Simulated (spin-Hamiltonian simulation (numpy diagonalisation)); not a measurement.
# Zero-field µSR signal of a muon near ¹H

Without an applied field, a muon's spin precesses in the fields of nearby nuclear moments. The curve is computed for a muon at rest with two ¹H nuclei 1.01 Å away that it sees at an angle of 169°, averaged over a powder.

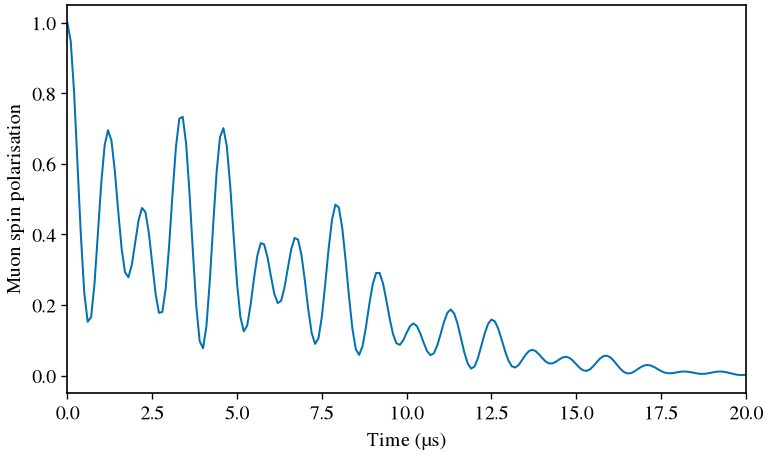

The polarisation first falls to 0.15 at 0.6 µs. The beat pattern contains several frequencies, the strongest near 0.88 and 0.63 MHz. They scale with the dipolar frequency (μ₀/4π) h γ_μ γ_n / r³, 0.370 MHz for the ¹H nuclei, and so with 1/r³: with all distances 1 % longer the oscillation would be about 3 % slower. For this arrangement of nuclei a share of 0.47 doesn't oscillate. The whole curve is multiplied by a slow Gaussian damping (0.15 µs⁻¹) that stands for all other nuclei, so it tends to zero at long times.
